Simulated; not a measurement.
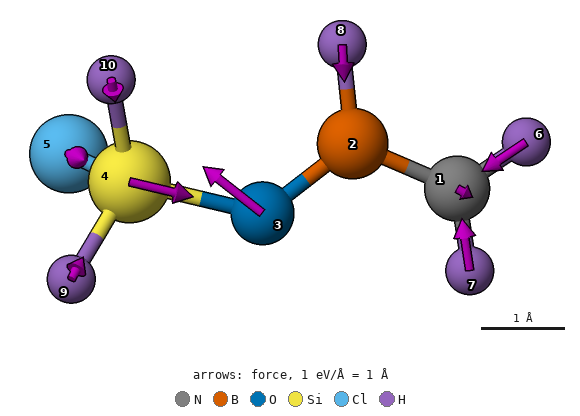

Starting geometry of BSiNH5OCl with the computed forces as purple arrows. The picture is a ball-and-stick view, seen face on.

The start comes from PBE-D4/def2-SVP.

These are results of RKS PBE0-D4/def2-TZVP, not measurements.

Input file:
```yaml
crystal:
  periodic: [false, false, false]
  atoms:
    - {symbol: N, position_ang: [-0.694434, 1.386041, 1.534123]}
    - {symbol: B, position_ang: [-0.277471, 0.216718, 0.882080]}
    - {symbol: O, position_ang: [0.313188, 0.319838, -0.372288]}
    - {symbol: Si, position_ang: [0.752970, -0.895379, -1.428743]}
    - {symbol: Cl, position_ang: [-0.884395, -1.465080, -2.576437]}
    - {symbol: H, position_ang: [-1.125206, 1.377128, 2.456443]}
    - {symbol: H, position_ang: [-0.598669, 2.313202, 1.117299]}
    - {symbol: H, position_ang: [-0.429182, -0.868643, 1.423099]}
    - {symbol: H, position_ang: [1.788990, -0.329589, -2.345098]}
    - {symbol: H, position_ang: [1.237310, -2.105338, -0.687576]}
basis:
  gaussian: {orbitals: def2-TZVP}
hamiltonian: {xc: pbe0, dispersion: d4}
relax: {f_tol: 0.005, max_steps: 150}
```

Command:
```bash
dft run in.yaml --threads 4 --pin off --events-out ev --progress --plain --max-ram 10444MiB
```

### Is this structure relaxed? If not, where do the atoms go?

It isn't relaxed: the largest force vector, on O3, is 0.94 eV/Å. The final displacements follow the starting forces only in part (cosine between the two patterns 0.59). Over 9 accepted moves (11 points after the start) the energy falls by 1.43 kcal/mol. Largest force component: 0.89 eV/Å at the start, 0.0005 eV/Å at the end. The line search rejected the trial steps at points 6, 10 of the run, counted from 0. The largest move after the best rigid fit is that of H9, 0.050 Å. By element the largest moves are H 0.050 Å, Cl 0.042 Å, O 0.039 Å, Si 0.026 Å, N 0.023 Å, B 0.020 Å. Near-neighbour distances that change, for instance: O3–Si4 1.669 → 1.628 Å, Si4–Cl5 2.079 → 2.052 Å, B2–H8 1.222 → 1.201 Å, Si4–H10 1.499 → 1.480 Å.

Timing: a run of the PBE0-D4/def2-TZVP relaxation behind this (10 atoms in its input) took 42 s on 4 threads of Arm Neoverse V1. The host was shared, and the program was a development build.
